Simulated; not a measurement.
# Work function of K/Hf(0001)

A slab of K/Hf(0001) between vacuum on both sides (PBE, 6 × 6 k-points in the plane). The curve is the electrostatic potential energy of an electron, averaged over planes parallel to the surface; zero is the Fermi level.

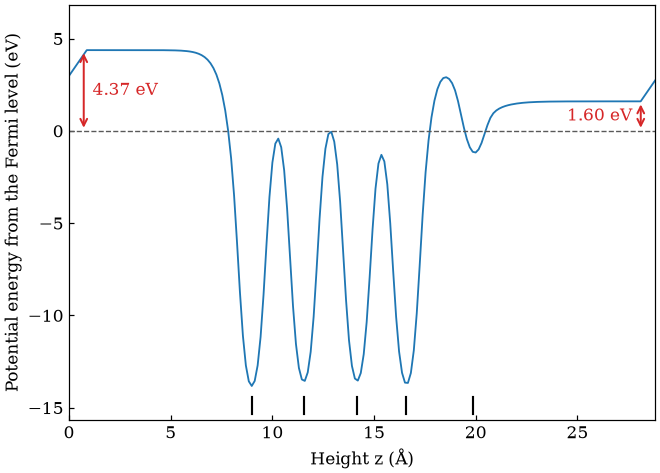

Away from the slab the potential is flat, and its height above the Fermi level is the work function: 1.60 eV on the upper face and 4.37 eV on the lower one. The difference of 2.77 eV is the step that the slab's dipole makes between its two sides. The kink at the cell's edge is the counter-step of the dipole correction. The ticks at the foot mark the five atomic layers, the adsorbate among them, 10.9 Å from the first to the last. There is one K atom to 35.5 Å² of surface. K sits on the upper face alone, in fcc hollows; whether it would rather sit elsewhere isn't told here. The lower face is bare. Near the atoms the curve depends on how their cores are smoothed; only its flat parts count here. With so few layers the work function can still change by about a tenth of an eV as the slab grows.

Unless a measurement is named, the values are calculated.

Cost of the run (relaxation of atoms and DOS, PBE, KHf16, 17 atoms, k-mesh 6×6×1, cutoff 420 eV): 5.7 min of wall time on 4 threads of Arm Neoverse V1, shared host.
